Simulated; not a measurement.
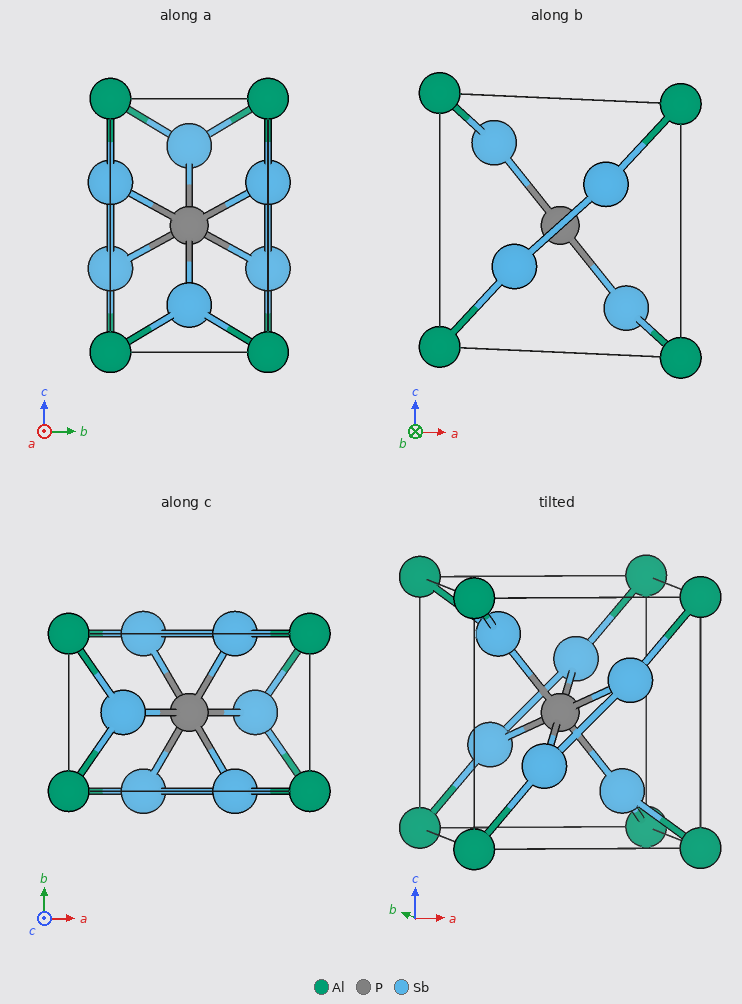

Shown here is a ball-and-stick view of the crystal, taken along the a axis, along the b axis, along the c axis and slightly off an axis. Atoms at the boundary of the conventional unit cell (the box) are drawn once for each face, edge or corner they touch.

Lattice parameters: a = 5.2074 Å, b = 3.4001 Å, c = 5.4760 Å, α = 90.000°, β = 92.600°, γ = 90.000°.

Write down what is shown as a CIF with its space group and independent sites, with free fractional coordinates to two decimals.

Answer.
```cif
data_structure
_symmetry_space_group_name_H-M 'P 2/m'
_symmetry_Int_Tables_number 10
_cell_length_a 5.2074
_cell_length_b 3.4001
_cell_length_c 5.4760
_cell_angle_alpha 90.000
_cell_angle_beta 92.600
_cell_angle_gamma 90.000
_cell_volume 96.86
loop_
_atom_site_label
_atom_site_type_symbol
_atom_site_symmetry_multiplicity
_atom_site_Wyckoff_symbol
_atom_site_fract_x
_atom_site_fract_y
_atom_site_fract_z
_atom_site_occupancy
Al1 Al 1 a 0.00 0.00 0.00 1
P1 P 1 h 0.50 0.50 0.50 1
Sb1 Sb 2 m 0.69 0.00 0.67 1
Sb2 Sb 2 n 0.77 0.50 0.19 1
```

Shown is a generated cell, made by putting these elements into a known structure type (the compound may or may not exist in this form), as it stood before any relaxation. A calculation with the program used it as input.

At this level of theory the cell isn't at rest (compressed, at 101 GPa and force components up to 7.0 eV/Å), so its distances can differ from those at equilibrium, the more so the softer the solid.

The run behind this (6 atoms in its input) took 82 s of wall time on one thread (processor not recorded). The program was a development build.
